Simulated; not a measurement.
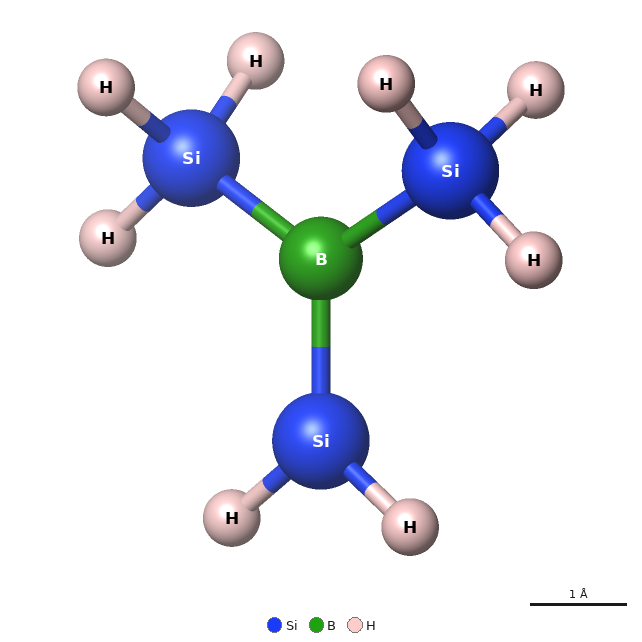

The structure as it stands in the input.

Input:

```yaml
crystal:
  periodic: [false, false, false]
  atoms:
    - {symbol: Si, position_ang: [-1.451297, 1.450238, -0.334508]}
    - {symbol: B, position_ang: [-0.120933, 0.123001, -0.026607]}
    - {symbol: Si, position_ang: [0.219127, -0.516845, 1.834348]}
    - {symbol: Si, position_ang: [0.914120, -0.609750, -1.569334]}
    - {symbol: H, position_ang: [-1.821969, 1.995000, -1.666304]}
    - {symbol: H, position_ang: [-2.274730, 2.095126, 0.720911]}
    - {symbol: H, position_ang: [1.662321, -0.372722, 2.183140]}
    - {symbol: H, position_ang: [-0.119822, -1.966677, 1.935409]}
    - {symbol: H, position_ang: [-0.571046, 0.202897, 2.874090]}
    - {symbol: H, position_ang: [2.357654, -0.265210, -1.413797]}
    - {symbol: H, position_ang: [0.469157, -0.092527, -2.895111]}
    - {symbol: H, position_ang: [0.814318, -2.097530, -1.608238]}
basis:
  gaussian: {orbitals: def2-SVP}
magnetization: {spin_polarized: true, initial_magnetization: 1}
hamiltonian: {xc: {name: r2SCAN}, dispersion: d4}
md: {timestep: 1 fs, n_steps: 30, ensemble: nvt_langevin, temperature: 500, initial_velocities: maxwell_boltzmann, friction: 0.01, seed: 167}
```

It was started with:

```sh
dft run in.yaml --threads 2 --pin off --events-out ev --progress --plain --max-ram 32768MiB --backend cpu
```

Output (its end):

```
mean field -24426.22841495 eV, -897.6473375570 hartree, gradient 1.6e-5 eV, S^2 0.757085; 1 other end points of the search recorded, 0 dependent functions left out
the calculation of the forces begins
reference -24426.22842910 eV, -897.6473380770 hartree; 28, 27 occupied and 80, 81 virtual orbitals, 1206 factors
md step    30: t =    30.00 fs  T =   304.6 K  F+E_penalty+E_count = -24426.30507389 eV  E_kin = 0.472487 eV  (33 SCF iters, 3 dispersion substeps)
Total energy: -24426.30508804 eV, -897.6501552411 hartree
Atom 0 at    -1.421257     1.547426    -0.334738 Å, force     0.578780    -0.379557     1.287117 eV/Å
Atom 1 at     0.021719     0.305076     0.047813 Å, force    -0.611498    -0.083665    -0.202459 eV/Å
Atom 2 at     0.185644    -0.518972     1.850665 Å, force    -0.014207     0.972330     0.313965 eV/Å
Atom 3 at     0.945115    -0.652036    -1.454201 Å, force     0.511974     0.348830    -0.405603 eV/Å
Atom 4 at    -1.821995     1.975975    -1.658648 Å, force    -0.308811     0.310798    -0.735019 eV/Å
Atom 5 at    -2.215552     2.176492     0.788166 Å, force     0.073395    -0.037532    -0.391826 eV/Å
Atom 6 at     1.486559    -0.760749     2.412593 Å, force     1.482514    -0.267944    -0.094947 eV/Å
Atom 7 at    -0.377652    -1.825721     1.679959 Å, force    -0.681722    -1.252389    -0.144915 eV/Å
Atom 8 at    -0.348706     0.058204     3.105167 Å, force    -0.731320     0.438344    -0.010541 eV/Å
Atom 9 at     2.365918    -0.100732    -1.436850 Å, force    -0.270947    -0.142550    -0.104431 eV/Å
Atom 10 at     0.377442    -0.397022    -2.834244 Å, force     0.063207     0.065299     0.249828 eV/Å
Atom 11 at     1.082674    -2.141333    -1.363612 Å, force    -0.091365     0.028036     0.238832 eV/Å
Dipole moment:    -0.326134     0.321898    -0.140114 e Å
```

Self-consistency was reached.

Run time: the run behind this (12 atoms in its input) needed 3.6 min (wall time) on 2 threads (processor not recorded). The program was a development build.
